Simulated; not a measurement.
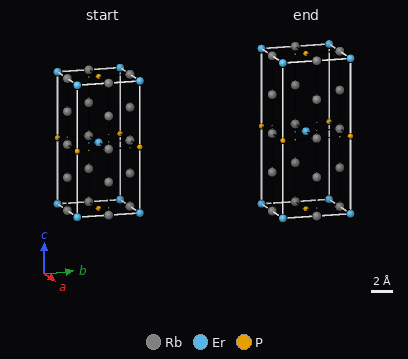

The structure of crystalline Rb$_{4}$ErP (a generated structure, set up in I4/mmm) (coarse preliminary run) before (left) and after (right) a relaxation, at one scale.

The picture is a ball-and-stick view of the conventional cell (2 times the calculation's cell), seen slightly off an axis. Lengths and directions refer to the drawn axes.

Level of theory: DFT PBE, scalar-relativistic, plane waves, PAW; 4f electrons in the core of a trivalent norm-conserving potential. Settings: plane-wave cutoff 770 eV; k-point mesh 4 × 4 × 4; occupations gaussian; smearing width 0.1 eV; no spin polarisation; cell and atoms relaxed; force threshold 0.04 eV/Å; at most 70 steps.

Q: What changed between the two?

A: Over 4 accepted moves (5 points after the start) the energy falls by 120 meV per atom. All forces vanish by symmetry, so only the cell relaxes. Pressure: 2.81 GPa at the start and 0.15 GPa at the end. The SCF was repeated once at an unchanged geometry on a basis and grid sized afresh for the cell, which shifted the energy by 2.7 meV per atom at most. No atom moves by more than 0.005 Å relative to the cell. Cell: a = b 6.304 → 6.807 Å (+8.0 %), c 12.970 → 15.255 Å (+17.6 %). Volume +37.1 %. Near-neighbour distances that change, for instance: Rb–Rb 3.242 → 3.814 Å, P–Rb 3.152 → 3.403 Å, Er–Rb 3.152 → 3.403 Å. The space group stays I4/mmm (No. 139). Cost: 4.7 min on 1 thread of Intel(R) Xeon(R) Processor @ 2.50GHz (Skylake/Cascade Lake), on a shared host, peak memory 1.1 GiB.
